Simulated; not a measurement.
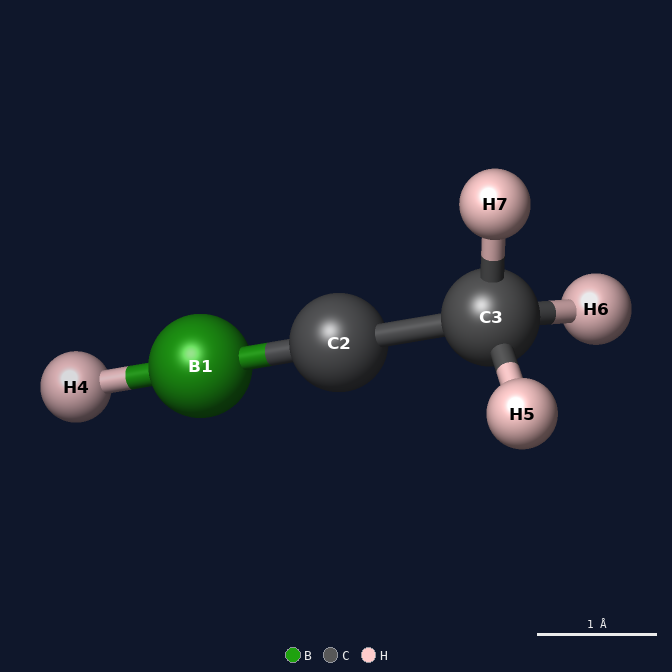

The view is orthographic, and the bar gives the scale. Charge −1, singlet. The computed structure is the end point of a PBE-D4/def2-SVPD optimisation. No frequency run is at hand to confirm it as a minimum.

Write Cartesian coordinates in Å in the frame of the picture: x to the right, y up, z towards the viewer, origin at the mean of the atomic positions.

```xyz
7
C2H4B
B   -1.58  -0.27  -0.86
C   -0.42  -0.07  -0.23
C    0.86   0.14   0.47
H   -2.63  -0.44  -1.42
H    1.12  -0.67   1.19
H    1.74   0.21  -0.22
H    0.90   1.09   1.07
```

The calculation behind this (7 atoms in its input) took 22 s of wall time on 2 threads of Arm Neoverse N1. The host was shared, and the program was a development build.
